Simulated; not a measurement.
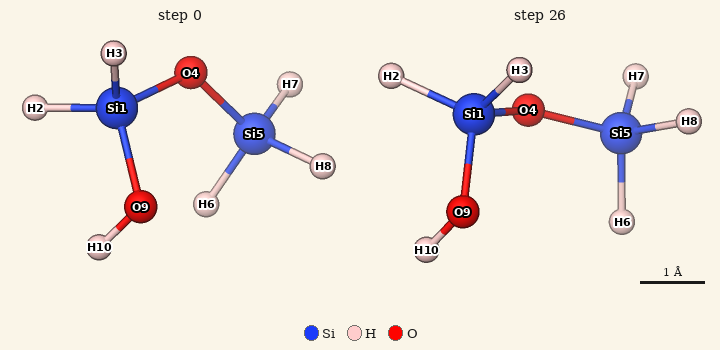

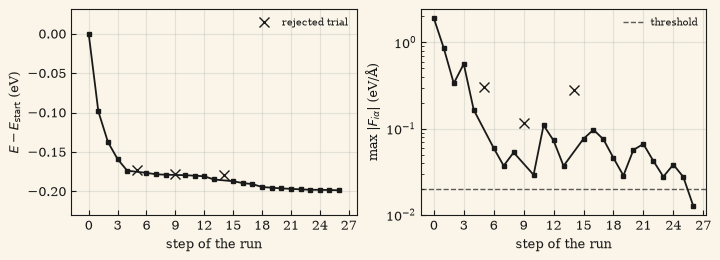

First and last geometry of a relaxation of Si2H6O2, with the history of the run. Style: ball-and-stick. Shown from a free direction.

The run prepares the start of a later molecular dynamics calculation, from a guessed geometry.

Computed with RKS B3LYP-D4/def2-mTZVP. (no spin polarisation; force threshold 0.02 eV/Å; at most 40 steps)

Question: What do the curves and the structures tell?

Answer: It converged. H6 moves most after the best rigid fit: 0.93 Å. Largest moves by element: H 0.93 Å, O 0.77 Å, Si 0.12 Å. Among the contacts that change: O9–H10 1.010 → 0.964 Å, Si1–O4 1.679 → 1.643 Å, O4–Si5 1.680 → 1.651 Å, Si1–H2 1.460 → 1.478 Å. Among the angles between lasting bonds that change: Si1–O4–Si5 125.0° → 142.7°, Si1–O9–H10 109.5° → 118.7°, H3–Si1–O9 109.5° → 104.5°. Among other motions, groups turn about Si1–O4 by about 85°, O4–Si5 by about 45°, Si1–O9 by about 40°. After 23 accepted moves (26 points after the start) the energy has fallen by 0.199 eV. The largest force component goes from 1.9 to 0.013 eV/Å. The line search rejected the trial steps at points 5, 9, 14 of the run, counted from 0. The run took 73 s on 2 threads of Arm Neoverse V2, with other jobs on the host, peak memory 0.23 GiB.
